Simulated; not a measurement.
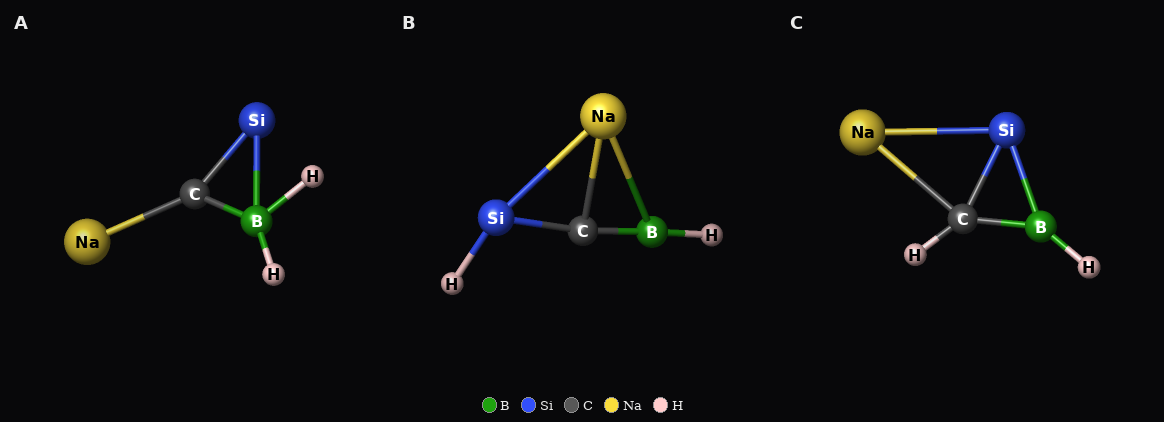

3 stationary structures of one formula. Geometries: PBE0-D4/def2-TZVP. Electronic energies: PBE0-D4/def2-TZVP, without zero-point energy. No frequency run is at hand to confirm each as a minimum.

Question: Rank them by energy, lowest first.

Answer: C is lowest (Cs); A lies 9.8 kcal/mol above it (Cs), B lies 16.1 kcal/mol above it (Cs).

Timing: 3 timed runs behind this (PBE0-D4/def2-TZVP; inputs of 6 atoms) took 41 to 52 s of wall time each, on 2 threads of Intel Xeon Platinum 8259CL. The hosts were shared, and the program was a development build.
